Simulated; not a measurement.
# Geometry relaxation, with input and output: Cu18N (part 1 of 2)

- system: Cu18N (slab, 19 atoms in the cell)
- method: DFT PBE-D3(BJ), scalar-relativistic, plane waves, PAW, PAW set soft_1, no spin polarisation

The input holds or restrains some coordinates. It belongs to a series of runs on one base structure; here: start relaxed. Figures and captions count atoms from 1; the log counts them from 0 in places.

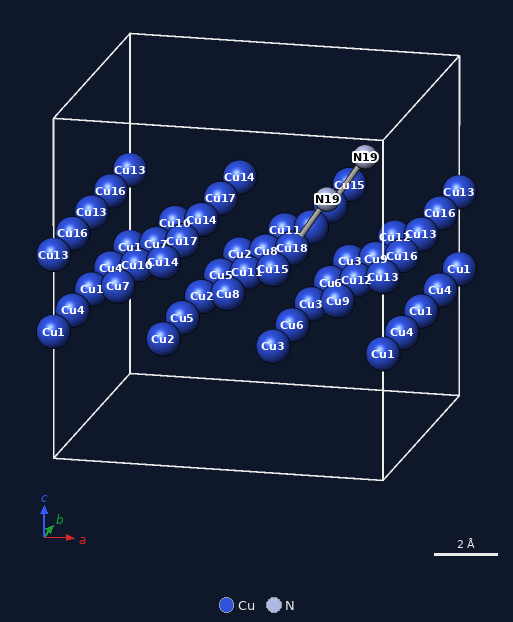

*The starting structure (ball-and-stick view of the 1 × 2 repeat of the cell, with the vacuum cut short, seen slightly off an axis; atoms are numbered from 1 in the order of the input). An atom can appear more than once, as a periodic image.*

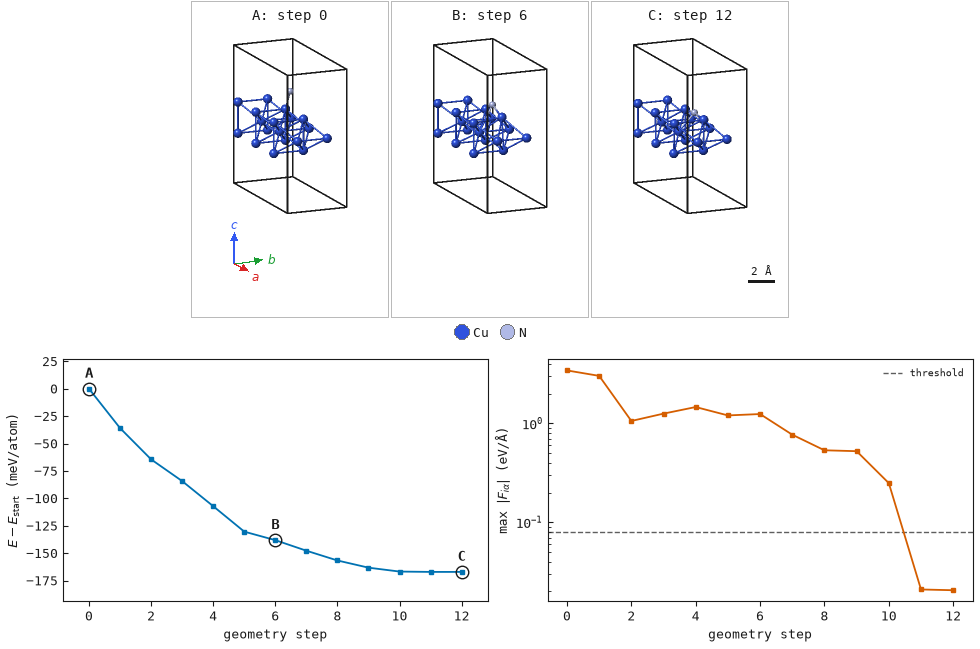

*Frames of the restrained relaxation (ball-and-stick view of the cell of the calculation, with the vacuum cut short (origin shifted), seen slightly off an axis) above the curves, on which the letters mark them (the first geometry is step 0 here and step 1 in the log).*

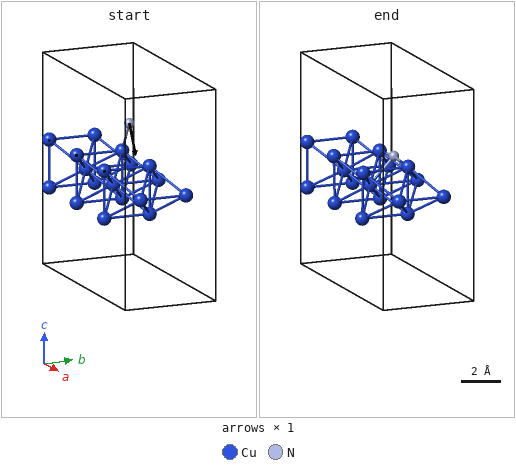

*Before (left) and after (right) the restrained relaxation, at one scale (ball-and-stick view of the cell of the calculation, with the vacuum cut short (origin shifted), seen slightly off an axis). The black arrows give the displacements, at true length.*

N19 moves most: 1.74 Å. Largest moves by element: N 1.74 Å, Cu 0.15 Å. The cell doesn't change. Among the contacts that change: Cu12–N19 3.365 → 1.944 Å, Cu9–N19 3.293 → 1.944 Å, Cu16–N19 2.997 → 1.873 Å, Cu18–N19 2.088 → 1.874 Å. New near contacts form: Cu12–N19 (3.37 → 1.94 Å), Cu16–N19 (3.00 → 1.87 Å), Cu9–N19 (3.29 → 1.94 Å). Over 12 geometry steps the energy falls by 167 meV per atom. Largest force component left free by the constraints: 3.4 eV/Å at the start, 0.021 eV/Å at the end. (Atoms are counted from 1 in the order of the input.)

The input and output of the run follow.

**The input**
```yaml
crystal:
  lattice:
    - [10.83, 0.0, 0.0]
    - [0.0, 5.105311, 0.0]
    - [0.0, 0.0, 15.552655]
  atoms:
    - { symbol: Cu, position: [0.0, 0.0, 0.0642977] }
    - { symbol: Cu, position: [0.3333333, 0.0, 0.0642977] }
    - { symbol: Cu, position: [0.6666667, 0.0, 0.0642977] }
    - { symbol: Cu, position: [0.0, 0.5, 0.0642977] }
    - { symbol: Cu, position: [0.3333333, 0.5, 0.0642977] }
    - { symbol: Cu, position: [0.6666667, 0.5, 0.0642977] }
    - { symbol: Cu, position: [0.1666667, 0.25, 0.1463626] }
    - { symbol: Cu, position: [0.5, 0.25, 0.1463626] }
    - { symbol: Cu, position: [0.8333333, 0.25, 0.1463626] }
    - { symbol: Cu, position: [0.1666667, 0.75, 0.1463626] }
    - { symbol: Cu, position: [0.5, 0.75, 0.1463626] }
    - { symbol: Cu, position: [0.8333333, 0.75, 0.1463626] }
    - { symbol: Cu, position: [0.0, 0.0, 0.2284276] }
    - { symbol: Cu, position: [0.3333333, 0.0, 0.2284276] }
    - { symbol: Cu, position: [0.6666667, 0.0, 0.2284276] }
    - { symbol: Cu, position: [0.0, 0.5, 0.2284276] }
    - { symbol: Cu, position: [0.3333333, 0.5, 0.2284276] }
    - { symbol: Cu, position: [0.6666667, 0.5, 0.2284276] }
    - { symbol: "N", position: [0.7742352, 0.4816893, 0.3396626] }
basis:
  ecutwfc: 420.0
kpoints:
  mp_grid: { grid: [2, 3, 1] }
hamiltonian:
  xc: pbe
  dispersion: d3bj
  pseudopotentials: { kind: paw, paw: { folder: soft_1 } }
scf:
  occupations: { method: fermi_dirac, width: 0.05 }
  lower_state_search: "off"
relax:
  f_tol: 0.08
  max_steps: 25
  adjacent_minimum: "off"
  constraints: [{ sites: [0, 1, 2, 3, 4, 5] }]
```

Run as:
```bash
dft run input.yaml --threads 4 --pin off --max-ram 10240MiB --backend cpu --events-out ev --progress --plain --runs-dir out
```

**Output**
```
Engine: dft, aarch64-unknown-linux-gnu
Pseudopotentials: kind: paw
Pseudopotential: Cu, paw, valence charge 19, recommended cutoff 420 eV (normal), [file]
Pseudopotential: N, paw, valence charge 5, recommended cutoff 420 eV (normal), [file]
Functional definition: PBE
  parameter kappa = 0.804
  parameter beta = 0.06672455060314922
  exchange = pbe_x(kappa = kappa, mu = beta*pi^2/3)
  correlation = pbe_c(beta = beta)
Crystal: 19 atoms, lattice volume = 859.914 Å³
Basis set: ecut = 420 eV, 16787 PW (Γ), exchange–correlation on 150×72×216 points (8 copies of the dense FFT grid, shifted against one another)
Bands: 209, of which v1, the nominal top of the filled ones, is band 174 counted from 1 (173 counted from 0)
Symmetry: 1 space group operations
Space group: P1 (ITA 1), of the structure as read, at distance tolerance 9.5e-5 Å
k-points: 4 of 6 (time reversal used)
Non-local potential: Cu, projectors of the file, l = 0: 3, l = 1: 2, l = 2: 3, l = 3: 1
Non-local potential: N, projectors of the file, l = 0: 2, l = 1: 2, l = 2: 1
PAW form: soft (Blöchl's): semilocal exchange-correlation on the pseudo side does not see the compensation charge
PAW one-centre angular grid: Cu, 590 points (default); XC on 64 Gauss nodes
PAW one-centre angular grid: N, 110 points (default); XC on 64 Gauss nodes
Initial density: superposition of atomic densities (neutral atoms: chi_scale 0, normalization atom)
Initial wavefunctions: pseudopotential atomic-orbital guess
Functional: x = pbe(κ = 0.804, μ = 0.2195149727645171), c = pbe(β = 0.06672455060314922)
SCF iter   1: F=—  HF=-119644.568230 eV  |F-HF|=—  |Δ(HF+E_count)|=         —  Δρ=1.32e-1  dr2=1.29e2  ethr=3.10e-3  ⟨swp⟩=8.8  Hψ=3534  notcnv=0  defer=35
preconditioner: auto → LDOS  [metal: Δε(μ)=0.119 eV  Ē_g=6.325 eV  σ=0.050 eV  W_gap=0.47  n_scr=180 (ndim 8)  ℏωp=18.0 eV  f_vac=0.637  D(μ)=8.72/eV (n_scr^D=32)  β→1.0]
SCF iter   2: F=—  HF=-119711.746635 eV  |F-HF|=—  |Δ(HF+E_count)|=    6.72e1  Δρ=2.36e-1  dr2=3.22e2  ethr=3.10e-3  ⟨swp⟩=4.0  Hψ=2380  notcnv=0  defer=88  recentre
SCF iter   3: F=—  HF=-119628.880340 eV  |F-HF|=—  |Δ(HF+E_count)|=    8.29e1  Δρ=4.11e-2  dr2=2.14e1  ethr=3.10e-3  ⟨swp⟩=4.0  Hψ=2452  notcnv=0  defer=91
SCF iter   4: F=—  HF=-119627.346281 eV  |F-HF|=—  |Δ(HF+E_count)|=    1.53e0  Δρ=2.10e-2  dr2=4.07e0  ethr=3.10e-3  ⟨swp⟩=2.0  Hψ=1283  notcnv=0  defer=95
SCF iter   5: F=—  HF=-119627.031592 eV  |F-HF|=—  |Δ(HF+E_count)|=   3.15e-1  Δρ=7.26e-3  dr2=2.88e-1  ethr=1.17e-3  ⟨swp⟩=2.0  Hψ=1375  notcnv=0  defer=95
SCF iter   6: F=—  HF=-119627.142599 eV  |F-HF|=—  |Δ(HF+E_count)|=   1.11e-1  Δρ=1.01e-2  dr2=1.30e0  ethr=8.31e-5  ⟨swp⟩=2.5  Hψ=1323  notcnv=0  defer=95
SCF iter   7: F=—  HF=-119627.093244 eV  |F-HF|=—  |Δ(HF+E_count)|=   4.94e-2  Δρ=6.43e-3  dr2=3.75e-1  ethr=8.31e-5  ⟨swp⟩=2.0  Hψ=1333  notcnv=0  defer=95
SCF iter   8: F=—  HF=-119627.062373 eV  |F-HF|=—  |Δ(HF+E_count)|=   3.09e-2  Δρ=1.26e-3  dr2=1.16e-2  ethr=8.31e-5  ⟨swp⟩=2.2  Hψ=1211  notcnv=0  defer=95
SCF iter   9: F=—  HF=-119627.062792 eV  |F-HF|=—  |Δ(HF+E_count)|=   4.19e-4  Δρ=1.14e-3  dr2=1.09e-2  ethr=3.35e-6  ⟨swp⟩=2.0  Hψ=1407  notcnv=0  defer=95
SCF iter  10: F=—  HF=-119627.062568 eV  |F-HF|=—  |Δ(HF+E_count)|=   2.24e-4  Δρ=2.76e-4  dr2=8.02e-4  ethr=3.13e-6  ⟨swp⟩=2.0  Hψ=1105  notcnv=0  defer=95
SCF iter  11: F=—  HF=-119627.062698 eV  |F-HF|=—  |Δ(HF+E_count)|=   1.30e-4  Δρ=1.28e-4  dr2=9.14e-5  ethr=2.31e-7  ⟨swp⟩=2.0  Hψ=1170  notcnv=0  defer=95
SCF iter  12: F=-119627.062804 eV  HF=-119627.062784 eV  |F-HF|=1.99e-5  |Δ(HF+E_count)|=   8.63e-5  Δρ=7.34e-5  dr2=3.44e-5  ethr=2.63e-8  ⟨swp⟩=4.0  Hψ=2532  notcnv=0
SCF 1 converged in 12 iterations: F = -119627.062804 eV  dr2 = 3.44e-5
  greatest PAW one-centre occupation: 1.000 electrons in one spin orbital (limit 2), on the Cu atom at site 14 (counted from 0), in its partial waves of l = 0
relax step   1: F+E_penalty+E_count = -119627.06280427 eV  Δ(F+E_penalty+E_count) = +0.000e0 eV  max|allowed force component| = 3.443e0 eV/Å  Δτ_max = 0.0000 Å  (12 SCF iters, dr2 threshold 1.00e-4 eV, accepted)
Initial density: handed on by an earlier stage of this run
Initial wavefunctions: those handed on with the density
iter 1 solved again at ethr=1.88e-4 eV; its pass at ethr=3.10e-3 eV (dr2=6.52e-1 eV) is discarded
SCF iter   1: F=—  HF=-119627.791862 eV  |F-HF|=—  |Δ(HF+E_count)|=         —  Δρ=7.87e-3  dr2=6.77e-1  ethr=1.88e-4  ⟨swp⟩=2.0  Hψ=2593  notcnv=0  defer=91
preconditioner: auto → LDOS  [metal: Δε(μ)=0.049 eV  Ē_g=7.139 eV  σ=0.050 eV  W_gap=0.24  n_scr=180 (ndim 8)  ℏωp=18.0 eV  f_vac=0.642  D(μ)=8.27/eV (n_scr^D=28)  β→1.0]
SCF iter   2: F=—  HF=-119627.734572 eV  |F-HF|=—  |Δ(HF+E_count)|=   5.73e-2  Δρ=2.17e-3  dr2=2.26e-2  ethr=1.88e-4  ⟨swp⟩=2.0  Hψ=1194  notcnv=0  defer=91
SCF iter   3: F=—  HF=-119627.760172 eV  |F-HF|=—  |Δ(HF+E_count)|=   2.56e-2  Δρ=4.25e-3  dr2=9.92e-2  ethr=6.53e-6  ⟨swp⟩=2.0  Hψ=1474  notcnv=0  defer=91
SCF iter   4: F=—  HF=-119627.746485 eV  |F-HF|=—  |Δ(HF+E_count)|=   1.37e-2  Δρ=1.52e-3  dr2=1.41e-2  ethr=6.53e-6  ⟨swp⟩=2.2  Hψ=1538  notcnv=0  defer=91
SCF iter   5: F=—  HF=-119627.745081 eV  |F-HF|=—  |Δ(HF+E_count)|=   1.40e-3  Δρ=8.84e-4  dr2=4.36e-3  ethr=4.05e-6  ⟨swp⟩=2.0  Hψ=1528  notcnv=0  defer=95
SCF iter   6: F=—  HF=-119627.744779 eV  |F-HF|=—  |Δ(HF+E_count)|=   3.02e-4  Δρ=1.83e-4  dr2=1.99e-4  ethr=1.26e-6  ⟨swp⟩=2.0  Hψ=1131  notcnv=0  defer=95
SCF iter   7: F=—  HF=-119627.744952 eV  |F-HF|=—  |Δ(HF+E_count)|=   1.72e-4  Δρ=1.63e-4  dr2=1.41e-4  ethr=5.73e-8  ⟨swp⟩=3.0  Hψ=1579  notcnv=0  defer=95
SCF iter   8: F=-119627.744974 eV  HF=-119627.744964 eV  |F-HF|=1.03e-5  |Δ(HF+E_count)|=   1.18e-5  Δρ=3.62e-5  dr2=8.39e-6  ethr=2.88e-8  ⟨swp⟩=3.0  Hψ=3050  notcnv=0
SCF 2 converged in 8 iterations: F = -119627.744974 eV  dr2 = 8.39e-6
relax step   2: F+E_penalty+E_count = -119627.74497379 eV  Δ(F+E_penalty+E_count) = -6.822e-1 eV  max|allowed force component| = 3.033e0 eV/Å  Δτ_max = 0.1944 Å  (8 SCF iters, dr2 threshold 1.00e-4 eV, accepted)
SCF iter   1: F=—  HF=-119628.385589 eV  |F-HF|=—  |Δ(HF+E_count)|=         —  Δρ=1.12e-2  dr2=9.17e-1  ethr=2.25e-3  ⟨swp⟩=4.2  Hψ=1827  notcnv=0  defer=65
preconditioner: auto → LDOS  [metal: Δε(μ)=0.049 eV  Ē_g=7.163 eV  σ=0.050 eV  W_gap=0.24  n_scr=180 (ndim 8)  ℏωp=18.0 eV  f_vac=0.644  D(μ)=8.85/eV (n_scr^D=36)  β→1.0]
SCF iter   2: F=—  HF=-119628.266971 eV  |F-HF|=—  |Δ(HF+E_count)|=   1.19e-1  Δρ=3.29e-3  dr2=8.07e-2  ethr=2.64e-4  ⟨swp⟩=2.0  Hψ=1631  notcnv=0  defer=97
SCF iter   3: F=—  HF=-119628.330312 eV  |F-HF|=—  |Δ(HF+E_count)|=   6.33e-2  Δρ=7.51e-3  dr2=3.04e-1  ethr=2.33e-5  ⟨swp⟩=2.0  Hψ=1478  notcnv=0  defer=97
SCF iter   4: F=—  HF=-119628.289326 eV  |F-HF|=—  |Δ(HF+E_count)|=   4.10e-2  Δρ=2.35e-3  dr2=3.65e-2  ethr=2.33e-5  ⟨swp⟩=2.0  Hψ=1478  notcnv=0  defer=97
SCF iter   5: F=—  HF=-119628.290025 eV  |F-HF|=—  |Δ(HF+E_count)|=   7.00e-4  Δρ=2.30e-3  dr2=2.87e-2  ethr=1.05e-5  ⟨swp⟩=2.0  Hψ=1453  notcnv=0  defer=97
[...]
relax step   3: F+E_penalty+E_count = -119628.28685365 eV  Δ(F+E_penalty+E_count) = -5.419e-1 eV  max|allowed force component| = 1.060e0 eV/Å  Δτ_max = 0.1947 Å  (8 SCF iters, dr2 threshold 1.00e-4 eV, accepted)
preconditioner: auto → LDOS  [metal: Δε(μ)=0.035 eV  Ē_g=7.184 eV  σ=0.050 eV  W_gap=0.17  n_scr=180 (ndim 8)  ℏωp=18.0 eV  f_vac=0.646  D(μ)=9.00/eV (n_scr^D=36)  β→1.0]
relax step   4: F+E_penalty+E_count = -119628.66336935 eV  Δ(F+E_penalty+E_count) = -3.765e-1 eV  max|allowed force component| = 1.258e0 eV/Å  Δτ_max = 0.1946 Å  (8 SCF iters, dr2 threshold 1.00e-4 eV, accepted)
preconditioner: auto → LDOS  [metal: Δε(μ)=0.032 eV  Ē_g=7.209 eV  σ=0.050 eV  W_gap=0.16  n_scr=180 (ndim 8)  ℏωp=18.0 eV  f_vac=0.648  D(μ)=8.63/eV (n_scr^D=32)  β→1.0]
relax step   5: F+E_penalty+E_count = -119629.09830283 eV  Δ(F+E_penalty+E_count) = -4.349e-1 eV  max|allowed force component| = 1.467e0 eV/Å  Δτ_max = 0.1961 Å  (8 SCF iters, dr2 threshold 1.00e-4 eV, accepted)
preconditioner: auto → LDOS  [insulator: Δε(μ)=0.120 eV  Ē_g=7.224 eV  σ=0.050 eV  W_gap=0.51  n_scr=180 (ndim 8)  ℏωp=18.0 eV  f_vac=0.649  D(μ)=7.34/eV (n_scr^D=24)  ε∞_Penn≈7.2  β→1.0]
relax step   6: F+E_penalty+E_count = -119629.53922355 eV  Δ(F+E_penalty+E_count) = -4.409e-1 eV  max|allowed force component| = 1.207e0 eV/Å  Δτ_max = 0.1945 Å  (8 SCF iters, dr2 threshold 1.00e-4 eV, accepted)
preconditioner: auto → LDOS  [insulator: Δε(μ)=0.194 eV  Ē_g=7.262 eV  σ=0.050 eV  W_gap=0.66  n_scr=180 (ndim 8)  ℏωp=18.0 eV  f_vac=0.651  D(μ)=6.89/eV (n_scr^D=16)  ε∞_Penn≈7.2  β→1.0]
relax step   7: F+E_penalty+E_count = -119629.68688985 eV  Δ(F+E_penalty+E_count) = -1.477e-1 eV  max|allowed force component| = 1.246e0 eV/Å  Δτ_max = 0.1948 Å  (8 SCF iters, dr2 threshold 1.00e-4 eV, accepted)
preconditioner: auto → LDOS  [insulator: Δε(μ)=0.134 eV  Ē_g=7.288 eV  σ=0.050 eV  W_gap=0.55  n_scr=180 (ndim 8)  ℏωp=18.0 eV  f_vac=0.653  D(μ)=7.82/eV (n_scr^D=24)  ε∞_Penn≈7.1  β→1.0]
relax step   8: F+E_penalty+E_count = -119629.86966513 eV  Δ(F+E_penalty+E_count) = -1.828e-1 eV  max|allowed force component| = 7.702e-1 eV/Å  Δτ_max = 0.2000 Å  (7 SCF iters, dr2 threshold 1.00e-4 eV, accepted)
preconditioner: auto → LDOS  [metal: Δε(μ)=0.068 eV  Ē_g=7.312 eV  σ=0.050 eV  W_gap=0.33  n_scr=180 (ndim 8)  ℏωp=18.0 eV  f_vac=0.655  D(μ)=9.70/eV (n_scr^D=48)  β→1.0]
relax step   9: F+E_penalty+E_count = -119630.03901835 eV  Δ(F+E_penalty+E_count) = -1.694e-1 eV  max|allowed force component| = 5.357e-1 eV/Å  Δτ_max = 0.2000 Å  (8 SCF iters, dr2 threshold 1.00e-4 eV, accepted)
preconditioner: auto → LDOS  [insulator: Δε(μ)=0.194 eV  Ē_g=7.335 eV  σ=0.050 eV  W_gap=0.62  n_scr=180 (ndim 8)  ℏωp=18.0 eV  f_vac=0.656  D(μ)=10.49/eV (n_scr^D=52)  ε∞_Penn≈7.0  β→1.0]
relax step  10: F+E_penalty+E_count = -119630.16351124 eV  Δ(F+E_penalty+E_count) = -1.245e-1 eV  max|allowed force component| = 5.246e-1 eV/Å  Δτ_max = 0.1921 Å  (9 SCF iters, dr2 threshold 1.00e-4 eV, accepted)
preconditioner: auto → LDOS  [insulator: Δε(μ)=0.190 eV  Ē_g=7.311 eV  σ=0.050 eV  W_gap=0.56  n_scr=180 (ndim 8)  ℏωp=18.0 eV  f_vac=0.656  D(μ)=9.86/eV (n_scr^D=48)  ε∞_Penn≈7.1  β→1.0]
relax step  11: F+E_penalty+E_count = -119630.23101721 eV  Δ(F+E_penalty+E_count) = -6.751e-2 eV  max|allowed force component| = 2.492e-1 eV/Å  Δτ_max = 0.1890 Å  (8 SCF iters, dr2 threshold 1.00e-4 eV, accepted)
preconditioner: auto → LDOS  [insulator: Δε(μ)=0.187 eV  Ē_g=7.309 eV  σ=0.050 eV  W_gap=0.58  n_scr=180 (ndim 8)  ℏωp=18.0 eV  f_vac=0.656  D(μ)=10.02/eV (n_scr^D=48)  ε∞_Penn≈7.1  β→1.0]
  greatest PAW one-centre occupation: 1.000 electrons in one spin orbital (limit 2), on the Cu atom at site 12 (counted from 0), in its partial waves of l = 0
relax step  12: F+E_penalty+E_count = -119630.23709039 eV  Δ(F+E_penalty+E_count) = -6.073e-3 eV  max|allowed force component| = 2.093e-2 eV/Å  Δτ_max = 0.0291 Å  (8 SCF iters, dr2 threshold 1.40e-5 eV, accepted)
preconditioner: auto → LDOS  [insulator: Δε(μ)=0.189 eV  Ē_g=7.312 eV  σ=0.050 eV  W_gap=0.58  n_scr=180 (ndim 8)  ℏωp=18.0 eV  f_vac=0.656  D(μ)=9.98/eV (n_scr^D=48)  ε∞_Penn≈7.1  β→1.0]
relax step  13: F+E_penalty+E_count = -119630.23709231 eV  Δ(F+E_penalty+E_count) = -1.927e-6 eV  max|allowed force component| = 2.056e-2 eV/Å  Δτ_max = 0.0000 Å  (5 SCF iters, accepted)
Free energy (F): -119630.237092 eV
Harris-Foulkes:  -119630.237092 eV  (|F-HF|=1.71e-7)
Internal energy: -119630.159584 eV  (E = F + TS)
E sigma→0 (E₀):  -119630.198338 eV
Entropy (-TS):   -0.077508 eV (-4.079 meV/atom)
Fermi energy:    0.864129 eV
[...]
--- Per-component energies (eV) ---
  E_band       = -11853.073241
  E_kinetic    = 4819.396873
  E_local      = -383394.968677  (includes V_loc(G=0)·N_el)
  E_nonlocal   = 16127.936142
  E_hartree    = 182855.908634
  E_xc         = -1275.308074
  E_vxc        = -1643.009430  (∫ρ·V_xc dr)
  E_paw        = -32855.950367  (= ΣΔE_a)
  E_vpaw       = -13474.210038  (= ΣTr[D̂ρ^β])
  E_aug_tail   = 0.018292  (compensation charges beyond the density's cutoff)
  E_ewald      = 94098.004442
  E_disp       = -5.196849  (pairwise vdW)
  E_smearing   = -0.077508  (= −TS)
  E_closure    = -0.000000  (closes the sum)
  Σ components = -119630.237092   (vs F -119630.237092, Δ=0.00e0)
--- Forces (eV/Å), atoms counted from 1 ---
  atom   1  Cu    -0.07716684    -0.00060057     0.03623700
  atom   2  Cu    -0.00022911     0.00068722    -0.06838270
  atom   3  Cu     0.07858184    -0.00077399     0.03568920
  atom   4  Cu     0.07242942    -0.00078716     0.03000640
  atom   5  Cu    -0.00013324    -0.00031745    -0.06498195
  atom   6  Cu    -0.07132814    -0.00074098     0.02794534
  atom   7  Cu     0.00020882    -0.00038251     0.00226012
  atom   8  Cu    -0.00170277     0.00116140     0.00360618
  atom   9  Cu     0.00085202     0.02055825     0.00763654
  atom  10  Cu    -0.00127106     0.00084277     0.00466408
  atom  11  Cu     0.00073929    -0.00022286     0.00624475
  atom  12  Cu     0.00075383    -0.01238355     0.00599287
  atom  13  Cu     0.00969899    -0.00311527    -0.00139441
  atom  14  Cu     0.00033699     0.00312194    -0.00332601
  atom  15  Cu    -0.00888255    -0.00289088    -0.00116849
  atom  16  Cu    -0.00114425    -0.00001021    -0.00495967
  atom  17  Cu     0.00036897    -0.00230409    -0.00081289
  atom  18  Cu     0.00564572    -0.00026698    -0.00281878
  atom  19  N     -0.00775018    -0.00158627    -0.01245129
  max |Σ_I F_I| component: 1.37e-5 eV/Å
--- Relaxed structure (13 steps of the walk, 13 accepted, 0 SCFs on fresh bases) ---
  F+E_penalty+E_count = -119630.23709231 eV   max|allowed force component| = 2.056e-2 eV/Å
  atoms:
    - { symbol: Cu, position: [0.0, 0.0, 0.0642977] }
    - { symbol: Cu, position: [0.3333333, 0.0, 0.0642977] }
    - { symbol: Cu, position: [0.6666667, 0.0, 0.0642977] }
    - { symbol: Cu, position: [0.0, 0.5, 0.0642977] }
    - { symbol: Cu, position: [0.3333333, 0.5, 0.0642977] }
    - { symbol: Cu, position: [0.6666667, 0.5, 0.0642977] }
    - { symbol: Cu, position: [0.1672056875314718, 0.25307606470100513, 0.14168335589756445] }
    - { symbol: Cu, position: [0.4994898056190515, 0.253052208065005, 0.14165966173364422] }
    - { symbol: Cu, position: [0.8333312135178199, 0.23793699597699994, 0.14530107978334775] }
    - { symbol: Cu, position: [0.16719677553291468, 0.7469643989129187, 0.14164541111479945] }
    - { symbol: Cu, position: [0.4994861970611094, 0.7469622037190676, 0.14161725403346903] }
    - { symbol: Cu, position: [0.8333354799118358, 0.7617592513672244, 0.14530159068156323] }
    - { symbol: Cu, position: [0.011959684550486653, 0.00016077395845014684, 0.2233196083081079] }
    - { symbol: Cu, position: [0.33334958675110377, -0.00011695898234116647, 0.22032603216224939] }
    - { symbol: Cu, position: [0.6546836232066142, 0.0001408414463487578, 0.22332226713477513] }
    - { symbol: Cu, position: [0.005853846814111478, 0.5000976438028508, 0.22666502329714647] }
    - { symbol: Cu, position: [0.3333416318401705, 0.5000498407968917, 0.22147097528258686] }
    - { symbol: Cu, position: [0.6609090181698843, 0.5001000121533844, 0.22661844163879957] }
    - { symbol: N, position: [0.8334217256862051, 0.4999031855728391, 0.23605018597933375] }
```

The PBE-D3(BJ) relaxation behind this (19 atoms in its input) took 5.4 min of wall time on 4 threads of Arm Neoverse V1, with a peak memory of 2.6 GiB. The host was shared, so the time is rough. The program was a development build.
